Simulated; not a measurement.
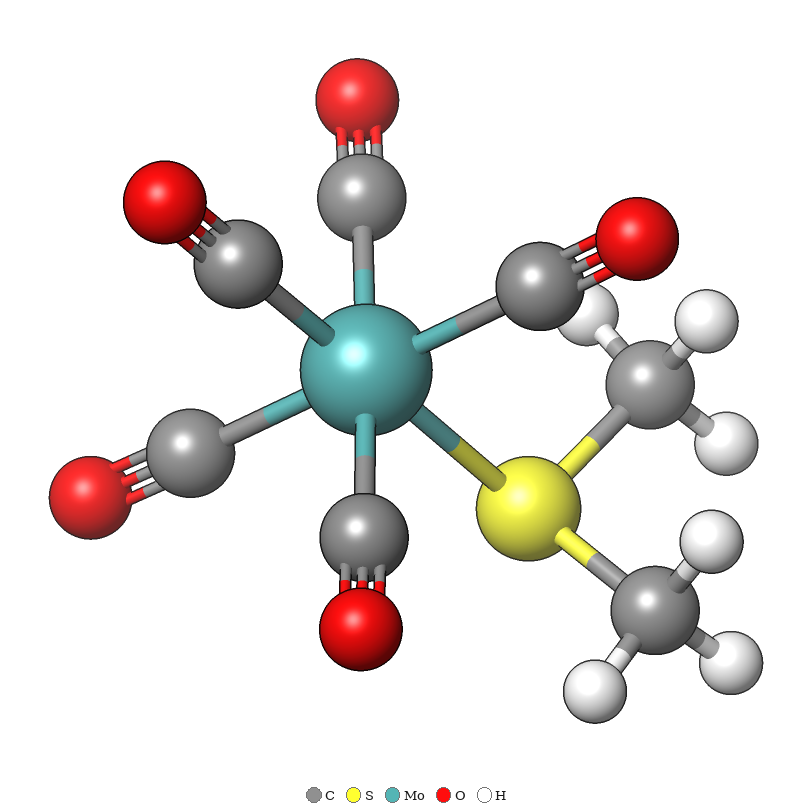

The picture shows the input geometry.

Input:

```yaml
crystal:
  periodic: [false, false, false]
  atoms:
    - {symbol: C, position_ang: [-1.400862, -0.269848, 2.025735]}
    - {symbol: S, position_ang: [-0.110783, -1.050165, 1.047855]}
    - {symbol: C, position_ang: [1.318171, -0.562902, 2.022585]}
    - {symbol: Mo, position_ang: [0.010579, 0.117195, -1.223252]}
    - {symbol: C, position_ang: [0.099036, 0.996431, -2.994383]}
    - {symbol: O, position_ang: [0.150691, 1.512505, -4.015121]}
    - {symbol: C, position_ang: [-2.016545, 0.319726, -1.273790]}
    - {symbol: O, position_ang: [-3.148550, 0.448553, -1.331171]}
    - {symbol: C, position_ang: [0.175004, 1.928340, -0.314468]}
    - {symbol: O, position_ang: [0.268869, 2.949180, 0.188486]}
    - {symbol: C, position_ang: [-0.151864, -1.699680, -2.148646]}
    - {symbol: O, position_ang: [-0.240009, -2.696640, -2.691932]}
    - {symbol: C, position_ang: [2.040722, -0.053431, -1.256755]}
    - {symbol: O, position_ang: [3.177699, -0.133176, -1.304649]}
    - {symbol: H, position_ang: [-1.407393, -0.699424, 3.028320]}
    - {symbol: H, position_ang: [-2.351163, -0.481782, 1.537536]}
    - {symbol: H, position_ang: [-1.251527, 0.809040, 2.074635]}
    - {symbol: H, position_ang: [2.200040, -0.974483, 1.533465]}
    - {symbol: H, position_ang: [1.403658, 0.522991, 2.069601]}
    - {symbol: H, position_ang: [1.234237, -0.982419, 3.025940]}
basis:
  gaussian: {orbitals: def2-SVP}
hamiltonian: {xc: {name: PBE}, dispersion: d3bj}
md: {timestep: 1 fs, n_steps: 50, ensemble: nvt_nose_hoover, temperature: 700, initial_velocities: maxwell_boltzmann, seed: 571}
```

It was started with:

```sh
dft run in.yaml --threads 11 --pin off --events-out ev --progress --plain --max-ram 120832MiB --backend cuda --devices 0, --max-vram 75GiB
```

Output (its end):

```
mean field -30246.74459786 eV, -1111.5473619914 hartree, gradient 2.3e-5 eV, S^2 0.000000; 1 other end points of the search recorded, 0 dependent functions left out
the calculation of the forces begins
reference -30246.74467162 eV, -1111.5473647023 hartree; 59, 59 occupied and 188, 188 virtual orbitals, 2677 factors
md step    50: t =    50.00 fs  T =   498.5 K  F+E_penalty+E_count = -30247.57074388 eV  E_kin = 1.159958 eV  conserved = -30246.50069230 eV  (41 SCF iters, 19 dispersion substeps)
Total energy: -30247.57081764 eV, -1111.5777250086 hartree
Atom 0 at    -1.501654    -0.310547     2.110634 Å, force    -0.404894    -1.045530     1.340382 eV/Å
Atom 1 at    -0.131505    -0.981208     1.116481 Å, force    -0.781134    -0.397492    -0.863263 eV/Å
Atom 2 at     1.304670    -0.558036     2.075492 Å, force     2.214760    -1.267557     0.338850 eV/Å
Atom 3 at    -0.038834     0.089425    -1.279898 Å, force     0.261286    -0.890998    -1.353903 eV/Å
Atom 4 at     0.075457     0.845227    -3.199645 Å, force    -0.279802     0.005592     1.812465 eV/Å
Atom 5 at     0.127111     1.303063    -4.262522 Å, force     0.087158     0.010031    -0.479548 eV/Å
Atom 6 at    -2.109879     0.440908    -1.215491 Å, force     1.230515    -0.196353     0.298038 eV/Å
Atom 7 at    -3.211730     0.747415    -1.034764 Å, force    -0.399976     0.003885    -0.182503 eV/Å
Atom 8 at     0.211825     1.798381    -0.248722 Å, force    -0.148103    -1.167437    -1.520638 eV/Å
Atom 9 at     0.549130     2.743861     0.306114 Å, force     0.334265     1.667905     1.250204 eV/Å
Atom 10 at    -0.022141    -1.754347    -2.279786 Å, force    -0.498508     1.269286     0.921315 eV/Å
Atom 11 at    -0.020204    -2.733187    -2.883213 Å, force     0.156433    -0.918540    -0.523079 eV/Å
Atom 12 at     2.037755     0.019139    -1.240604 Å, force    -1.178285     0.563861     0.513350 eV/Å
Atom 13 at     3.166871     0.216361    -1.069671 Å, force     0.494441    -0.275327    -0.234301 eV/Å
Atom 14 at    -1.363094    -0.732351     3.190241 Å, force    -0.302630     0.512943    -1.428361 eV/Å
Atom 15 at    -2.465757    -0.753683     1.673270 Å, force     0.990159     0.710197     0.422537 eV/Å
Atom 16 at    -1.500807     0.798691     2.182588 Å, force    -0.135075    -0.123967    -0.278782 eV/Å
Atom 17 at     2.192804    -1.147527     1.507548 Å, force    -1.582005     1.591261     1.049580 eV/Å
Atom 18 at     1.485193     0.553764     2.185524 Å, force     0.061455    -0.768189    -0.175348 eV/Å
Atom 19 at     1.259878    -1.083154     3.097181 Å, force    -0.120060     0.716428    -0.906996 eV/Å
Dipole moment:    -0.042917    -0.281490     1.059669 e Å
```

The run converged.

Timing: the run behind this (20 atoms in its input) took 39 s (wall time) on one NVIDIA H100 GPU, with 11 threads of AMD EPYC 7R13. The host was shared, and the program was a development build.
